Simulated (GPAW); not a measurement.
**Property calculation of CHF₃S**

CHF₃S, SMILES FC(F)(F)S, computed with LDA (PW92)/real-space grid, RKS, scalar-relativistic datasets (GPAW 26.7.0).

The geometry comes from this level: PBE0-D4/def2-TZVP.

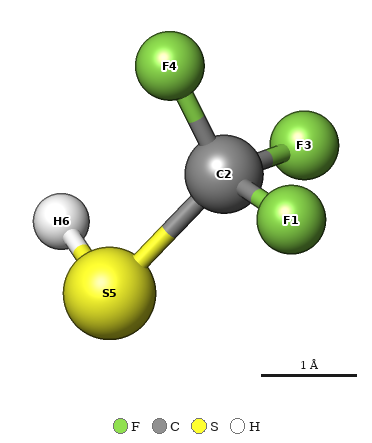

Figure 1. The structure (ball-and-stick view, seen at an oblique angle; atoms are numbered from 1 in the order of the input).

### Input (calc.py)
```python
import numpy as np
from ase.io.zmatrix import parse_zmatrix
from ase.units import Debye
from gpaw import GPAW

atoms = parse_zmatrix("""
F
C 1 1.330787
F 2 1.333119 1 108.18604
F 2 1.333148 1 108.18232 3 -115.49176
S 2 1.804552 1 108.00083 4 -122.25044
H 5 1.342588 2 93.16413 1 179.97677
""")
atoms.center(vacuum=4.5)

calc = GPAW(mode='fd', xc='LDA', maxiter=100, h=0.2, txt='-')
atoms.calc = calc

energy = atoms.get_potential_energy()
print(f'Energy = {energy:.5f} eV')
forces = atoms.get_forces()
print('Forces (eV/Ang)')
for symbol, f in zip(atoms.symbols, forces):
    print(f'{symbol:2} {f[0]:9.4f} {f[1]:9.4f} {f[2]:9.4f}')
dipole = atoms.get_dipole_moment() / Debye
print(f'Dipole                  {np.linalg.norm(dipole):.3f} D')
homo, lumo = calc.get_homo_lumo()
print(f'HOMO = {homo:.3f} eV')
print(f'LUMO                    {lumo:.3f} eV')
print(f'Gap: {lumo - homo:.3f} eV')
```

Run as:
```bash
python calc.py > calc.log
```

### The program's output
```
__  _  _
 | _ |_)|_||  |
 |__||  | ||/\| - 26.7.0

units:  Angstrom and eV
cores:  1
OpenMP: False

Versions:
  Python: 3.12.14
  ASE:    3.29.0
  Numpy:  2.5.5
  Scipy:  1.18.1
  Libxc:  7.0.0

Input parameters:
  mode=FD(),
  h=0.2,
  maxiter=100,
  xc=XC(name='LDA')

Diagonalizing LCAO Hamiltonian
Converting LCAO to fd mode
        .-----------------------------.
       /|                             |
      / |                             |
     /  |                             |
    /   |                             |
   /    |                             |
  /     |                             |
 *      |                             |
 |      |                             |
 |      |                             |
 |      |           SF H              |
 |      |      F   C                  |
 |      |                             |
 |      |          F                  |
 |      .-----------------------------.
 |     /                             /
 |    /                             /
 |   /                             /
 |  /                             /
 | /                             /
 |/                             /
 *-----------------------------*

Atoms  # Å, Bohr magnetons
|   | symbol |        x |        y |        z |    initial magnetic moments |
|---|--------|----------|----------|----------|-----------------------------|
| 0 |      F | 4.500000 | 5.415999 | 5.643276 | ( 0.0000,  0.0000,  0.0000) |
| 1 |      C | 5.830787 | 5.415999 | 5.643276 | ( 0.0000,  0.0000,  0.0000) |
| 2 |      F | 6.246858 | 6.682526 | 5.643276 | ( 0.0000,  0.0000,  0.0000) |
| 3 |      F | 6.246785 | 4.870886 | 4.500000 | ( 0.0000,  0.0000,  0.0000) |
| 4 |      S | 6.388449 | 4.500000 | 7.094609 | ( 0.0000,  0.0000,  0.0000) |
| 5 |      H | 7.686275 | 4.683031 | 6.803592 | ( 0.0000,  0.0000,  0.0000) |

Unit cell  # Å
| periodic |         x |         y |         z |   lengths |    angles |
|----------|-----------|-----------|-----------|-----------|-----------|
|       no | 12.186275 |  0.000000 |  0.000000 | 12.186275 | 90.000000 |
|       no |  0.000000 | 11.182526 |  0.000000 | 11.182526 | 90.000000 |
|       no |  0.000000 |  0.000000 | 11.594609 | 11.594609 | 90.000000 |

Number of symmetries: 1
Symmetry operations  # r_c * U_cc + t_c -> r_c
|   | kind |            matrix            |
|---|------|------------------------------|
| 0 |  E   |  1, 0, 0,  0, 1, 0,  0, 0, 1 |

BZ-sampling:
  Number of BZ points: 1
  Number of IBZ points: 1

  Monkhorst-Pack size: [1, 1, 1]
  Monkhorst-Pack shift: [0, 0, 0]

K-points  # in reciprocal-cell coordinates
|   |                                coordinates |     weight |
|---|--------------------------------------------|------------|
| 0 | (  0.00000000,   0.00000000,   0.00000000) | 1.00000000 |

Uniform wave function grid shape: (np.int64(59), np.int64(55), np.int64(55))
Spin-components: 1 (collinear spins)
Bands:           21
Projectors:      28
Spin-degeneracy: 2
Datatype:        float64

  Storage: CPU
  Wave functions: 29_983_800 bytes (29_983_800 per core)

Parallelization:
  kpt:    1
  domain: 1
  band:   1

Density:
  Valence electrons: 32.0
  Components: 1
  Grid points: [60 56 56]
  Charge: 0.0  # |e|

Potential:
  Grid points: [60 56 56]

species:
  F:
    name:    Fluorine
    Z:       9.0
    valence: 7
    core:    2
    charge:  0.0  # [|e|]
    file:    F.LDA.gz
    compensation charges:
      type: gauss
      rc: 0.20  # [Å]
      lmax: 2
    cutoffs:
      filter: 1.14  # [Å]
      core: 0.74  # [Å]
    projectors
    | kind |    occ | energy [eV] | rcut [Å] |
    |------|--------|-------------|----------|
    |   2s |  2.000 |     -29.647 |    0.635 |
    |   2p |  5.000 |     -11.293 |    0.635 |
    |    s |        |      -2.435 |    0.635 |
    |    p |        |      15.918 |    0.635 |
    |    d |        |       0.000 |    0.635 |

    Using partial waves for F as LCAO basis

  C:
    name:    Carbon
    Z:       6.0
    valence: 4
    core:    2
    charge:  0.0  # [|e|]
    file:    C.LDA.gz
    compensation charges:
      type: gauss
      rc: 0.20  # [Å]
      lmax: 2
    cutoffs:
      filter: 1.14  # [Å]
      core: 1.14  # [Å]
    projectors
    | kind |    occ | energy [eV] | rcut [Å] |
    |------|--------|-------------|----------|
    |   2s |  2.000 |     -13.639 |    0.635 |
    |   2p |  2.000 |      -5.414 |    0.635 |
    |    s |        |      13.573 |    0.635 |
    |    p |        |      21.797 |    0.635 |
    |    d |        |       0.000 |    0.635 |

    Using partial waves for C as LCAO basis

  S:
    name:    Sulfur
    Z:       16.0
    valence: 6
    core:    10
    charge:  0.0  # [|e|]
    file:    S.LDA.gz
    compensation charges:
      type: gauss
      rc: 0.24  # [Å]
      lmax: 2
    cutoffs:
      filter: 1.77  # [Å]
      core: 1.66  # [Å]
    projectors
    | kind |    occ | energy [eV] | rcut [Å] |
    |------|--------|-------------|----------|
    |   3s |  2.000 |     -17.278 |    0.974 |
    |   3p |  4.000 |      -7.106 |    0.979 |
    |    s |        |       9.933 |    0.974 |
    |    p |        |      20.105 |    0.979 |
    |    d |        |       0.000 |    0.900 |

    Using partial waves for S as LCAO basis

  H:
    name:    Hydrogen
    Z:       1.0
    valence: 1
    core:    0
    charge:  0.0  # [|e|]
    file:    H.LDA.gz
    compensation charges:
      type: gauss
      rc: 0.15  # [Å]
      lmax: 2
    cutoffs:
      filter: 0.85  # [Å]
      core: 0.53  # [Å]
    projectors
    | kind |    occ | energy [eV] | rcut [Å] |
    |------|--------|-------------|----------|
    |   1s |  1.000 |      -6.353 |    0.476 |
    |    s |        |      20.858 |    0.476 |
    |    p |        |       0.000 |    0.476 |

    Using partial waves for H as LCAO basis

Reference energy: -19952.391816  # eV

eigensolver:
  PPCG
  Converge bands: occupied
  niter=2

density mixing:
  MSR1-Mixer
  Pratt-step length: 0.05
  Maximum mixing coefficient: 0.75
  Old densities: 10
  SVD Regularization: 0.005
  Good broyden scale: 1.0
  Trust region scale: 1.0
  Backstep threshold: 4.0
  History deletion threshold: 6.0
  Fourier metric: weight=20.0, sigma=0.015

occupation numbers:
  # Zero width

FastPoissonSolver using
    Stencil: 6*3+1=19 point O(h^6) finite-difference Laplacian
    FFT axes: []
    FST axes: [np.int64(1), np.int64(2), np.int64(0)]

xc functional:
  name: None
interpolation: tri-quintic # 5. degree polynomial

Initialization done in: 5.999 s

convergence criteria:
- Maximum [total energy] change in last 3 cyles: 0.0005 eV / valence electron
- Maximum integral of absolute [dens]ity change: 0.0001 electrons / valence electron
- Maximum integral of absolute [eigenst]ate change: 4e-08 eV^2 / valence electron
maximum number of iterations: 100

SCF iterations
|iter     |     time |      energy | eigst |  dens |
|---------|----------|-------------|-------|-------|
|iter:   1| 00:00:09 |  -33.495690 | +1.00 |       |
|iter:   2| 00:00:14 |  -33.377431 | -0.21 | -1.01 |
|iter:   3| 00:00:18 |  -32.406011 | +0.05 | -1.05 |
|iter:   4| 00:00:21 |  -32.370382 | -0.86 | -1.52 |
|iter:   5| 00:00:25 |  -32.367569 | -1.67 | -1.92 |
|iter:   6| 00:00:29 |  -32.367621c| -2.31 | -2.47 |
|iter:   7| 00:00:34 |  -32.367645c| -3.27 | -2.91 |
|iter:   8| 00:00:37 |  -32.367658c| -4.14 | -3.28 |
|iter:   9| 00:00:41 |  -32.367659c| -4.87 | -3.95 |
|iter:  10| 00:00:45 |  -32.367660c| -5.49 | -4.29c|
|iter:  11| 00:00:48 |  -32.367660c| -6.25 | -4.70c|
|iter:  12| 00:00:52 |  -32.367660c| -6.98 | -5.25c|
|iter:  13| 00:00:55 |  -32.367660c| -7.65c| -5.63c|

Converged in 13 steps
SCF loop duration: 49.220 s (3.786 s/step)
Energy contributions relative to reference atoms: (reference = -19952.391816)

Energy contributions:
  Kinetic:          39.179742
  Coulomb:         -40.953433
  Zero:              1.445602
  External:          0.000000
  Xc:              -32.039570
  Entropy:           0.000000
  Spinorbit:         0.000000
  ----------------------------
  Free energy:     -32.367660
  Extrapolated:    -32.367660

dipole moment: (0.241409, -0.086889, 0.137678)  # |e|*Ang

Fermi level: -4.374
Eigenvalues  # (at kpt = [0.000, 0.000, 0.000])
| band index |      eig [eV] | occ [0-2] |
|------------|---------------|-----------|
|          0 |       -33.655 |     2.000 |
|        ... |               |           |
|          8 |       -11.946 |     2.000 |
|          9 |       -11.906 |     2.000 |
|         10 |       -11.286 |     2.000 |
|         11 |       -10.914 |     2.000 |
|         12 |       -10.347 |     2.000 |
|         13 |       -10.232 |     2.000 |
|         14 |        -9.299 |     2.000 |
|         15 |        -7.020 |     2.000 |
|         16 |        -1.729 |     0.000 |
|         17 |        -0.738 |     0.000 |
|         18 |         0.321 |     0.000 |
|         19 |         0.769 |     0.000 |
|         20 |         1.054 |     0.000 |

Gap: 5.291 eV
Transition (v -> c):
  (s=0, k=0, n=15, [0.00, 0.00, 0.00]) -> (s=0, k=0, n=16, [0.00, 0.00, 0.00])
No difference between direct/indirect transitions
vacuum-level: 0.000  # V
Energy = -32.36766 eV

Forces  # eV/Ang
|        x |        y |        z |
|----------|----------|----------|
|  0.15933 |  0.34813 |  0.28931 |  # F    0
|  0.11064 | -0.08712 |  0.13348 |  # C    1
| -0.39682 |  0.16004 |  0.30739 |  # F    2
| -0.34382 |  0.26949 | -0.26742 |  # F    3
| -0.44021 | -0.00060 |  0.00002 |  # S    4
|  0.29375 |  0.07466 | -0.13238 |  # H    5

Force computation time: 0.141  # s
Forces (eV/Ang)
F     0.1593    0.3481    0.2893
C     0.1106   -0.0871    0.1335
F    -0.3968    0.1600    0.3074
F    -0.3438    0.2695   -0.2674
S    -0.4402   -0.0006    0.0000
H     0.2938    0.0747   -0.1324
Dipole                  1.399 D
HOMO = -7.020 eV
LUMO                    -1.729 eV
Gap: 5.291 eV
```

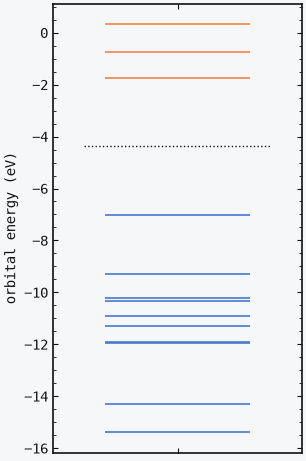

Figure 2. Orbital energies near the frontier; the dotted line parts filled from empty levels, and levels within 0.02 eV of each other stand side by side. Highest filled −7.02 eV, lowest empty −1.73 eV, 5.29 eV apart.

### Summary

| quantity | value |
| --- | --- |
| outcome | converged |
| energy relative to the program's reference atoms | −32.3677 eV |
| largest force | 0.527 eV/Å |
| HOMO | −7.02 eV |
| LUMO | −1.73 eV |
| dipole moment | 1.40 D |
| hardware | 1 thread of Intel Xeon @ 2.50GHz (Skylake/Cascade Lake), 189 GiB of memory available, shared host |
| wall time | 57 s |
| peak memory | 0.58 GiB |
